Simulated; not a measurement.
# Into the molecule: pyrimidine-2,5-diyl, direct metal-carbon ends, between Au electrodes

The density of states of pyrimidine-2,5-diyl, direct metal-carbon ends, between Au electrodes, layer by layer along the current (PBE). Dotted lines bound the molecule, the dashed one is the Fermi level; the scale's end colour stands for higher values too. Spin–orbit coupling is left out.

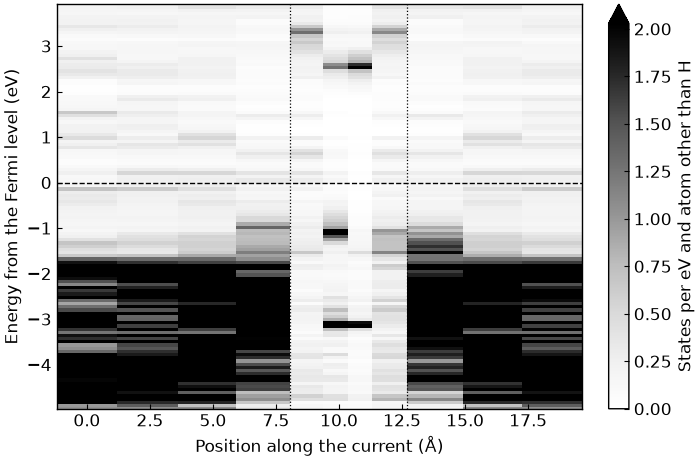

Within 0.15 eV of the Fermi level the electrodes' full layers have about 0.30 states per eV and atom. In the molecule's layers it is 0.025 to 0.22 (C) and about 0.11 (N), counted for each atom other than hydrogen. How many electrons get through, the map alone doesn't tell. Semilocal functionals put a molecule's levels too close to the Fermi level, which as a rule makes such junctions conduct too well.

Unless a measurement is named, the values are calculated.

Run time: 89 min on 4 threads of Intel Xeon Platinum 8259CL at 2.50GHz (Skylake/Cascade Lake), shared host (SCF, transmission and DOS, PBE, H2Au47C4N2, 55 atoms, k-mesh 4×4×1, cutoff 420 eV).
